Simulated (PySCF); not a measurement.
Run report: F2 (charge +1), geometry relaxation

System: F2, charge +1, multiplicity 2.
Method: B3LYP/6-31G*, UKS (PySCF 2.14.0).

The atoms were displaced at random from an optimised geometry. The geometry is that of the parent species in another charge or spin state.

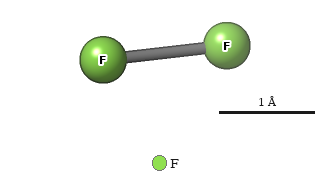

The input geometry (ball-and-stick view, seen at an oblique angle). Bond lengths as drawn: F–F 1.34 Å.

### The input (calc.py)
```python
from pyscf import gto, dft, symm
from pyscf.hessian import thermo
from pyscf.geomopt.geometric_solver import kernel as optimise

molecule = gto.M(
    atom=[
    ('F', (-0.551683, 0.203922, -0.287762)),
    ('F', (0.583691, -0.238701, 0.270418)),
],
    spin=1,
    basis='6-31g*',
    verbose=3,
    charge=1,
    max_memory=1860,
)

myscf = dft.UKS(molecule, xc='b3lyp')
myscf.conv_tol = 1e-10
myscf.grids.level = 4
myscf = myscf.newton()
converged, mol_eq = optimise(myscf, maxsteps=80)
print('converged:', converged)
print(mol_eq.tostring())

myscf.reset(mol_eq)
molecule = mol_eq
myscf.kernel()
energy = myscf.e_tot
print(f'total energy: {energy:.8f} hartree')
hess = myscf.Hessian().kernel()
modes = thermo.harmonic_analysis(molecule, hess)
thermo.dump_normal_mode(molecule, modes)
symm.geom.TOLERANCE = 1e-3  # for the symmetry number
th = thermo.thermo(myscf, modes['freq_au'], 298.15, 101325)
thermo.dump_thermo(molecule, th)
```

Launch command:
```bash
OMP_NUM_THREADS=1 python calc.py
```

### What the program printed
```
#|     Arguments passed to driver run_optimizer():      |#
customengine              <pyscf.geomopt.geometric_solver.PySCFEngine object>
maxiter                   80
----------------------------------------------------------
Custom engine selected.
Bonds will be generated from interatomic distances less than 1.20 times sum of covalent radii
6 internal coordinates being used (instead of 6 Cartesians)
Internal coordinate system (atoms numbered from 1):
Distance 1-2
Translation-X 1-2
Translation-Y 1-2
Translation-Z 1-2
Rotation-A 1-2
Rotation-B 1-2
Rotation-C 1-2
<class 'geometric.internal.Distance'> : 1
<class 'geometric.internal.TranslationX'> : 1
<class 'geometric.internal.TranslationY'> : 1
<class 'geometric.internal.TranslationZ'> : 1
<class 'geometric.internal.RotationA'> : 1
<class 'geometric.internal.RotationB'> : 1
<class 'geometric.internal.RotationC'> : 1
> ===== Optimization Info: ====
> Job type: Energy minimization
> Maximum number of optimization cycles: 80
> Initial / maximum trust radius (Angstrom): 0.100 / 0.300
> Convergence Criteria:
> Will converge when all 5 criteria are reached:
>  |Delta-E| < 1.00e-06
>  RMS-Grad  < 3.00e-04
>  Max-Grad  < 4.50e-04
>  RMS-Disp  < 1.20e-03
>  Max-Disp  < 1.80e-03
> === End Optimization Info ===

Geometry optimization cycle 1
Cartesian coordinates (Angstrom)
 Atom        New coordinates             dX        dY        dZ
   F  -0.551683   0.203922  -0.287762    0.000000  0.000000  0.000000
   F   0.583691  -0.238701   0.270418    0.000000  0.000000  0.000000

WARN: Mole.unit (angstrom) is changed to Bohr

WARN: HOMO -0.401660006253556 >= LUMO -0.401660006253556

converged SCF energy = -198.929931180572  <S^2> = 0.75225346  2S+1 = 2.0022522
--------------- SecondOrderUKS_Scanner gradients ---------------
         x                y                z
0 F    -0.0228974397     0.0089270946    -0.0112571425
1 F     0.0228974397    -0.0089270946     0.0112571425
----------------------------------------------
cycle 1: E = -198.929931181  dE = -198.93  norm(grad) = 0.0382285
Step    0 : Gradient = 2.703e-02/2.703e-02 (rms/max) Energy = -198.9299311806
Hessian Eigenvalues: 5.00000e-02 5.00000e-02 5.00000e-02 ... 5.00000e-02 5.00000e-02 5.71253e-01

Geometry optimization cycle 2
Cartesian coordinates (Angstrom)
 Atom        New coordinates             dX        dY        dZ
   F  -0.541082   0.199776  -0.282547    0.010601 -0.004146  0.005215
   F   0.573090  -0.234555   0.265203   -0.010601  0.004146 -0.005215
converged SCF energy = -198.930697910564  <S^2> = 0.75224261  2S+1 = 2.0022414
--------------- SecondOrderUKS_Scanner gradients ---------------
         x                y                z
0 F    -0.0040449666     0.0015772882    -0.0019888501
1 F     0.0040449666    -0.0015772882     0.0019888501
----------------------------------------------
cycle 2: E = -198.930697911  dE = -0.00076673  norm(grad) = 0.00675354
Step    1 : Displace = 1.252e-02/1.252e-02 (rms/max) Trust = 1.000e-01 (=) Grad = 4.775e-03/4.775e-03 (rms/max) E (change) = -198.9306979106 (-7.667e-04) Quality = 1.199
Hessian Eigenvalues: 5.00000e-02 5.00000e-02 5.00000e-02 ... 5.00000e-02 5.00000e-02 4.70334e-01

Geometry optimization cycle 3
Cartesian coordinates (Angstrom)
 Atom        New coordinates             dX        dY        dZ
   F  -0.538813   0.198878  -0.281424    0.002270 -0.000897  0.001123
   F   0.570821  -0.233657   0.264080   -0.002270  0.000897 -0.001123
converged SCF energy = -198.93071989418  <S^2> = 0.75223984  2S+1 = 2.0022386
--------------- SecondOrderUKS_Scanner gradients ---------------
         x                y                z
0 F     0.0004070784    -0.0001582912     0.0001998984
1 F    -0.0004070784     0.0001582912    -0.0001998984
----------------------------------------------
cycle 3: E = -198.930719894  dE = -2.19836e-05  norm(grad) = 0.000679306
Step    2 : Displace = 2.686e-03/2.686e-03 (rms/max) Trust = 1.414e-01 (+) Grad = 4.803e-04/4.803e-04 (rms/max) E (change) = -198.9307198942 (-2.198e-05) Quality = 0.907
Hessian Eigenvalues: 5.00000e-02 5.00000e-02 5.00000e-02 ... 5.00000e-02 5.00000e-02 5.17643e-01

Geometry optimization cycle 4
Cartesian coordinates (Angstrom)
 Atom        New coordinates             dX        dY        dZ
   F  -0.539025   0.198953  -0.281524   -0.000212  0.000075 -0.000100
   F   0.571033  -0.233732   0.264180    0.000212 -0.000075  0.000100
converged SCF energy = -198.930720110904  <S^2> = 0.7522402  2S+1 = 2.0022389
--------------- SecondOrderUKS_Scanner gradients ---------------
         x                y                z
0 F    -0.0000066265     0.0000028244    -0.0000033508
1 F     0.0000066265    -0.0000028244     0.0000033508
----------------------------------------------
cycle 4: E = -198.930720111  dE = -2.16724e-07  norm(grad) = 1.12353e-05
```

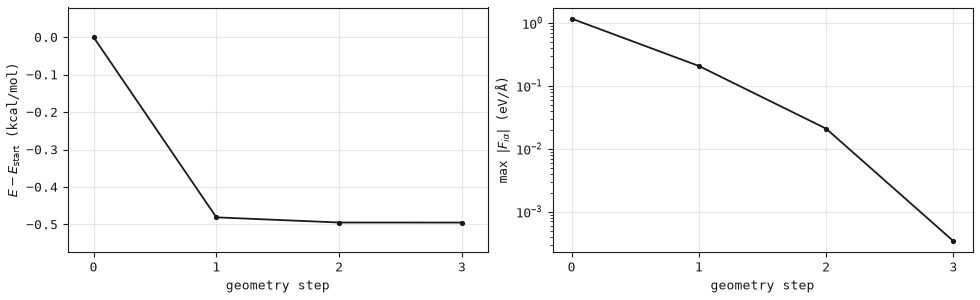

Progress of the relaxation, step by step (steps are counted from 0). The largest moves after the best rigid fit, 0.015 Å, are those of F1 and F2. Distances before and after: F1–F2 1.340 → 1.310 Å. Over 3 geometry steps the energy falls by 0.50 kcal/mol. Largest force component: 1.2 eV/Å at the start, 0.00034 eV/Å at the end. (Atoms are counted from 1 in the order of the input.)

```
Step    3 : Displace = 2.455e-04/2.455e-04 (rms/max) Trust = 2.000e-01 (+) Grad = 7.945e-06/7.945e-06 (rms/max) E (change) = -198.9307201109 (-2.167e-07) Quality = 0.972
Hessian Eigenvalues: 5.00000e-02 5.00000e-02 5.00000e-02 ... 5.00000e-02 5.00000e-02 5.17643e-01
Converged! =D

converged: True
F          -0.53902464        0.19895325       -0.28152361
F           0.57103264       -0.23373225        0.26417961

WARN: HOMO -0.396441941948488 >= LUMO -0.396441941948487

converged SCF energy = -198.930720100159  <S^2> = 0.75224007  2S+1 = 2.0022388
total energy: -198.93072010 hartree
Mode                                 0
Irrep
Freq [cm^-1]                     1208.4016
Reduced mass [au]                  18.9984
Force const [Dyne/A]               16.3452
Char temp [K]                    1738.6209
Normal mode                   x     y     z
       0   F                 0.14 -0.05  0.07
       1   F                -0.14  0.05 -0.07
temperature 298.1500 [K]
pressure 101325.00 [Pa]
Rotational constants [GHz] inf 30.98134 30.98134
Symmetry number 2
Zero-point energy (ZPE) 0.00275 [Eh]   7227.847 [J/mol]
                           tot       elec      trans        rot        vib
Entropy [J/mol/K]       206.668      5.763    154.112     46.626      0.167
Cv [J/mol/K]             21.621      0.000     12.472      8.314      0.834
Cp [J/mol/K]             29.935      0.000     20.786      8.314      0.834
Internal energy [J/mol]                      3718.434   2478.956   7270.386
Internal energy [Eh]   -198.92559  -198.93072
Enthalpy [J/mol]                             6197.391   2478.956   7270.386
Enthalpy [Eh]          -198.92465
Gibbs free energy [J/mol]                  -39750.989 -11422.475   7220.563
Gibbs free energy [Eh] -198.94812
```

### Trajectory as extended XYZ (Å, eV, eV/Å), 4 frames, from step=0 to step=3
```
2
Properties=species:S:1:pos:R:3:forces:R:3 step=0 energy=-5413.15919
F    -0.5517    0.2039   -0.2878    1.1774  -0.4591   0.5789
F     0.5837   -0.2387    0.2704   -1.1774   0.4591  -0.5789
2
Properties=species:S:1:pos:R:3:forces:R:3 step=1 energy=-5413.18006
F    -0.5411    0.1998   -0.2825    0.2080  -0.0811   0.1023
F     0.5731   -0.2346    0.2652   -0.2080   0.0811  -0.1023
2
Properties=species:S:1:pos:R:3:forces:R:3 step=2 energy=-5413.18066
F    -0.5388    0.1989   -0.2814   -0.0209   0.0081  -0.0103
F     0.5708   -0.2337    0.2641    0.0209  -0.0081   0.0103
2
Properties=species:S:1:pos:R:3:forces:R:3 step=3 energy=-5413.18066
F    -0.5390    0.1990   -0.2815    0.0003  -0.0001   0.0002
F     0.5710   -0.2337    0.2642   -0.0003   0.0001  -0.0002
```

### Summary

| quantity | value |
| --- | --- |
| outcome | converged |
| total energy | −198.930720 hartree |
| basis functions | 28 |
| ⟨S²⟩ | 0.752 |
| zero-point energy | 0.002753 hartree |
| wavenumbers, lowest and highest | 1208 cm⁻¹ |
| hardware | 1 thread of Intel Xeon (Granite Rapids), 64 GiB of memory available, shared host |
| wall time | 24 s |
| peak memory | 0.53 GiB |

### Notes

The record of the run, not the program, notes: dipole of an ion depends on the origin.
